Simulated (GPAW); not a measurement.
# H-terminated C(111) films: ionisation potential against thickness (PBEsol, GPAW)

How thick must H-terminated C(111) films be for steady band edges?

All values are computed: GPAW 26.7.0, PBEsol, plane waves, scalar-relativistic unless marked; slabs or sheets with vacuum, the vacuum level from the planar mean of the electrostatic potential. 1×1 cells on a fixed bulk lattice, relaxed; L is the slab's thickness including one mean plane spacing.

| L (Å) | planes | ionisation potential (eV) | affinity (eV) | gap (eV) |
| --- | --- | --- | --- | --- |
| 3.5 | 4 | 4.10 | 1.02 | 3.08 |
| 5.6 | 6 | 3.82 | 0.89 | 2.93 |
| 7.6 | 8 | 3.67 | 0.82 | 2.85 |
| 9.7 | ? | ? | ? | ? |
| 13.8 | 14 | 3.49 | 0.76 | 2.73 |

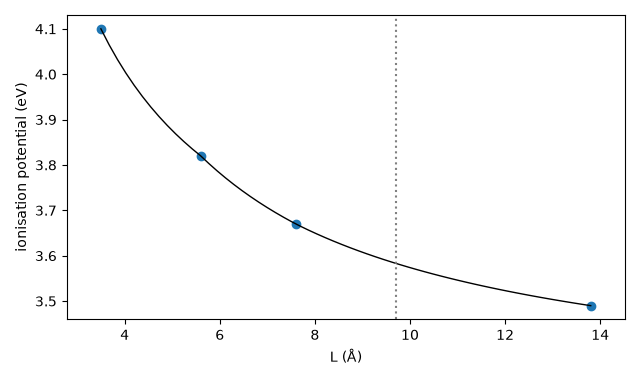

The shown rows (points), the fit (line) and the place of the withheld row (dotted).

**Fit.** The values drift one way, so interpolate between the two neighbouring rows in 1/L. The withheld thickness lies (1/7.6 − 1/9.7) / (1/7.6 − 1/13.8) = 0.48 of the way from the thinner to the thicker. The gap goes from 3.08 to 2.73 eV, closing as confinement weakens. In the thickest slab the lowest empty level (39 % in the top region, 1 % in the middle) keeps to the faces, so a surface state forms that edge.

**The withheld row.** The prediction is 3.67 + 0.48 × (3.49 − 3.67) = 3.58 eV. The run gave planes 10, ionisation potential 3.60 eV, affinity 0.77 eV, gap 2.83 eV. The miss in ionisation potential is +0.02 eV, small against the step between those rows. The mean of the shown rows would have missed by -0.17 eV.

Kohn–Sham gaps are too small, so the affinities are too large and the ionisation potentials usually too small; differences between like compounds are more trustworthy than the values.

Wall times in the study that this comes from, which may hold more runs than are used here (GPAW, PBEsol, k-mesh 12×12×1, cutoff 500 eV), all on 2 MPI ranks of Intel Xeon at 2.80GHz (Skylake/Cascade Lake), shared host:

| run | formula | atoms | wall time |
| --- | --- | --- | --- |
| relaxation | HC2 | 6 | 1.8 min |
| SCF and bands | HC2 | 6 | 64 s |
| relaxation | HC3 | 8 | 3.2 min |
| SCF and bands | HC3 | 8 | 94 s |
| relaxation | HC4 | 10 | 4.7 min |
| SCF and bands | HC4 | 10 | 2.6 min |
| relaxation | HC5 | 12 | 8.3 min |
| SCF and bands | HC5 | 12 | 4.5 min |
| relaxation | HC7 | 16 | 14 min |
| SCF and bands | HC7 | 16 | 8.5 min |
